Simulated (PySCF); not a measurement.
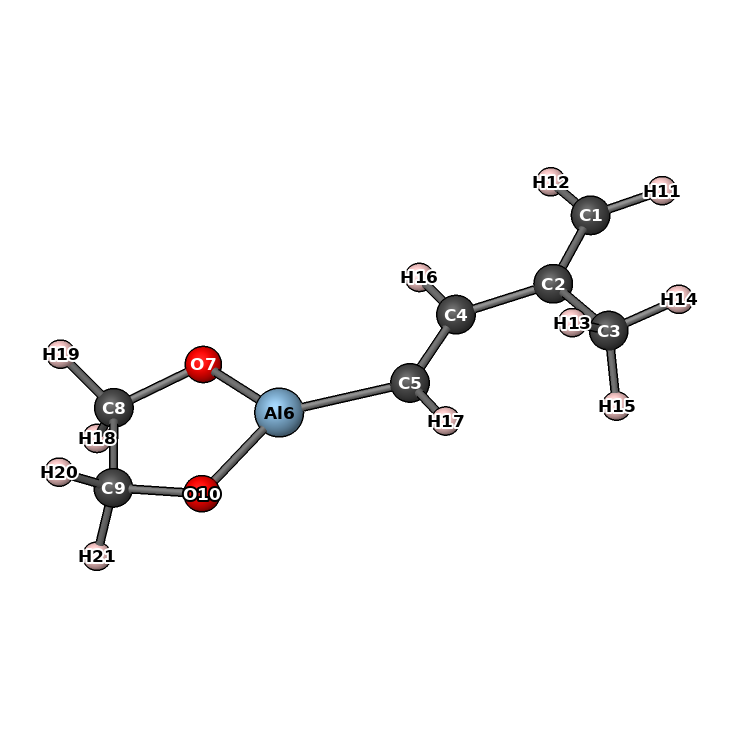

The questions are on isotropic NMR shieldings of the C atoms. Computed geometry: GFN2-xTB optimisation. No frequency run is at hand to confirm it as a minimum. Properties computed with GIAO PBE0/pcSseg-1 NMR shielding, non-relativistic, gas phase (PySCF 2.14.0).

Give the isotropic NMR shieldings of the C atoms atom by atom.

```json
{"atom": "C1", "σ (ppm)": "57.0"}
{"atom": "C2", "σ (ppm)": "35.5"}
{"atom": "C3", "σ (ppm)": "166.6"}
{"atom": "C4", "σ (ppm)": "19.1"}
{"atom": "C5", "σ (ppm)": "65.2"}
{"atom": "C8", "σ (ppm)": "120.0"}
{"atom": "C9", "σ (ppm)": "119.7"}
```

The geometry is semi-empirical. Around Al such bond lengths and angles can be off by a tenth of an ångström or more and by several degrees, and values that hang on the shape move with them.

The PBE0/pcSseg-1 NMR shielding run behind this (21 atoms in its input) took 57 s of wall time on one thread of Arm Neoverse V1, with a peak memory of 0.97 GiB. The host was shared with other jobs, which can slow a run.
